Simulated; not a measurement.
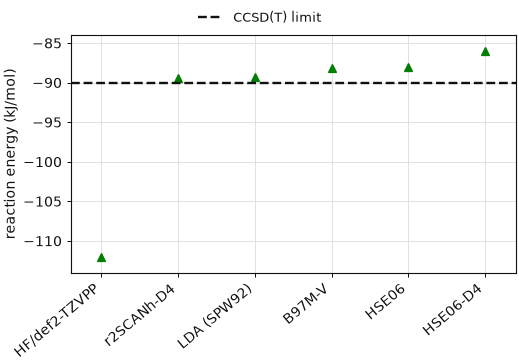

Electronic reaction energy of CH₅BSeSi ([SeH][SiH]1BC1) + InH₂F ([F][InH2]) → CH₄BFSi (F[SiH]1BC1) + InH₃Se ([SeH][InH2]) (SMILES in brackets) at several levels (functionals in def2-TZVPP unless a basis is named), isolated molecules at PBE0-D4 triple-zeta geometries, minima by their frequencies, no zero-point or thermal terms. The line is frozen-core CCSD(T) at the basis limit (MP2 extrapolated from triple and quadruple zeta, plus CCSD(T) less MP2 in a smaller set). No dispersion term is added to HSE06. Core potentials past Kr.

**What range do the values span, the line included?**

From −112.0 kJ/mol (HF/def2-TZVPP) to −86.0 kJ/mol (HSE06-D4).

**Which level comes closest to the line (CCSD(T) limit), and which misses most?**

Closest r2SCANh-D4 (−89.4 kJ/mol), against −90.1 kJ/mol; farthest HF/def2-TZVPP (−112.0 kJ/mol).

Note: no scalar relativity up to krypton; outer-core shells are correlated without core-valence functions, which makes the correlated values less sure; spin-orbit coupling is left out, and with In it can shift these values.
